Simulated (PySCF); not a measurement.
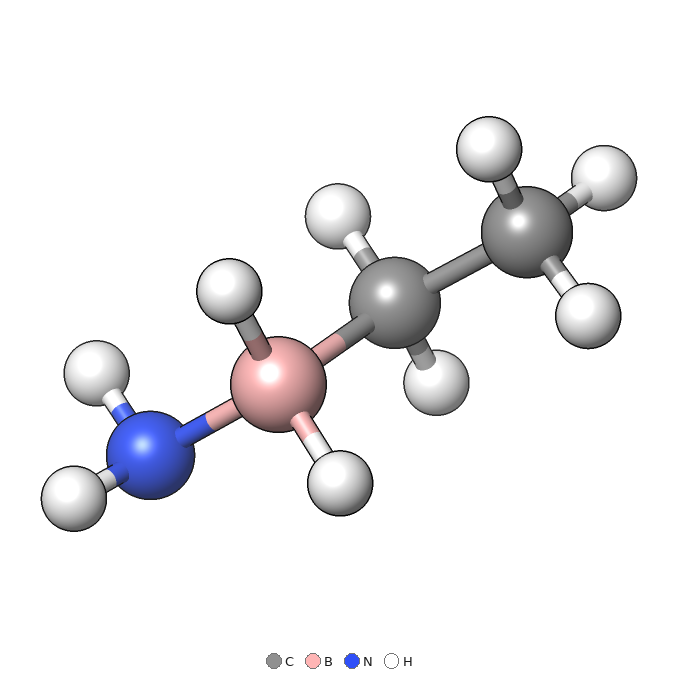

The species has charge −1 and is a spin singlet. The geometry was computed by an optimisation with GFN2-xTB. No frequency run is at hand to confirm it as a minimum. Properties computed with PBE0/def2-SVPD, gas phase (PySCF 2.14.0).

What does the calculation give?

The species is C₂H₉BN⁻ (`CC[BH2-]N`).
- HOMO energy (Kohn–Sham orbital): −0.65 eV
- mean static polarisability: 66.5 bohr³

The geometry is semi-empirical. Around B such bond lengths and angles can be off by a tenth of an ångström or more and by several degrees, and values that hang on the shape move with them.

Run time: the TDDFT PBE0/def2-SVPD run behind this (13 atoms in its input) took 13 s of wall time on one thread of Arm Neoverse V1, with a peak memory of 0.62 GiB. The host was shared, so the time is rough.
